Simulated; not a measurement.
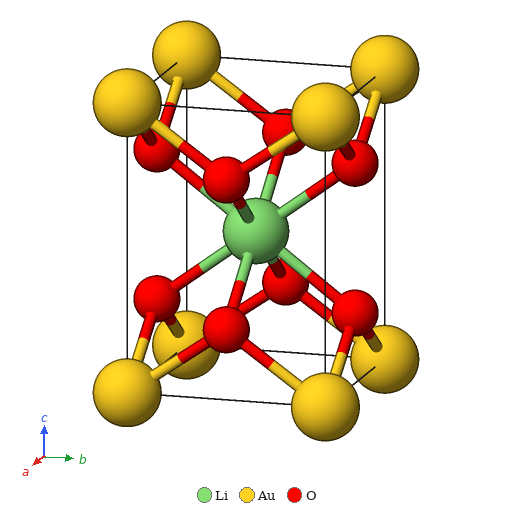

System: LiAuO₄, space group P4/mmm (No. 123) (cell built by us, not taken from a database). The picture shows the cell.

Starting cell:
```yaml
crystal:
  lattice:
    - [3.43418, 0.00000, 0.00000]
    - [0.00000, 3.43418, 0.00000]
    - [0.00000, 0.00000, 4.95910]
  atoms:
    - { symbol: Li, position: [0.50000, 0.50000, 0.50000] }
    - { symbol: Au, position: [0.00000, 0.00000, 0.00000] }
    - { symbol: O, position: [0.00000, 0.50000, 0.24161] }
    - { symbol: O, position: [0.50000, 0.00000, 0.75839] }
    - { symbol: O, position: [0.00000, 0.50000, 0.75839] }
    - { symbol: O, position: [0.50000, 0.00000, 0.24161] }
```

Computed with an electronic-structure code: elastic stress-strain coefficients at zero temperature from small strains of the given cell, Voigt order xx yy zz yz xz xy, Cartesian axes of the cell vectors; plane waves with PAW datasets, Γ-centred k mesh. Level: PBEsol, no spin polarisation.

- wave cutoff: 420 eV
- k mesh: 10×10×8
- occupations: Fermi–Dirac
- smearing width: 0.15 eV
- ions: relaxed
- strain amplitude: 0.005

Describe the result: the Young's modulus as a surface whose radius and colour give its value in each direction.

Over all directions E runs from 56 to 180 GPa, a ratio of 3.2, a strong anisotropy. E is 180 GPa along x, 180 GPa along y and 103 GPa along z, and 62 GPa along the body diagonal x + y + z. The Hill averages are K = 124 GPa and G = 37 GPa, Poisson's ratio 0.37; K/G = 3.40.

Stiffness matrix C (GPa), Voigt order:
```tsv
	xx	yy	zz	yz	xz	xy
xx	258.4	130.6	75.5	0.0	0.0	0.0
yy	130.6	258.4	75.5	0.0	0.0	0.0
zz	75.5	75.5	132.2	0.0	0.0	0.0
yz	0.0	0.0	0.0	16.7	0.0	0.0
xz	0.0	0.0	0.0	0.0	16.7	0.0
xy	0.0	0.0	0.0	0.0	0.0	64.1
```

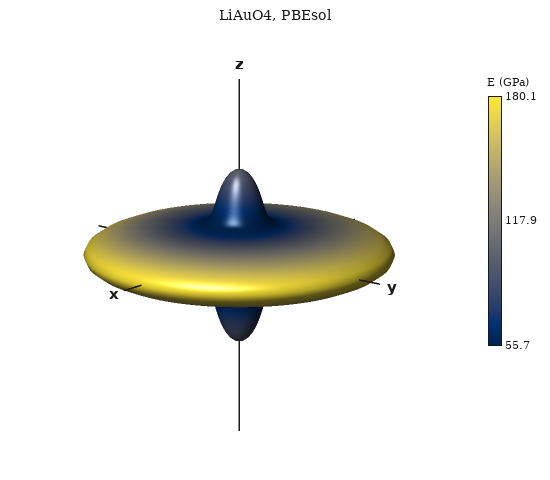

Note: metal sensitive to the k mesh.

The PBEsol elastic-constant run behind this (6 atoms in its input) took 8.7 min of wall time on one thread (processor not recorded). The program was a development build.
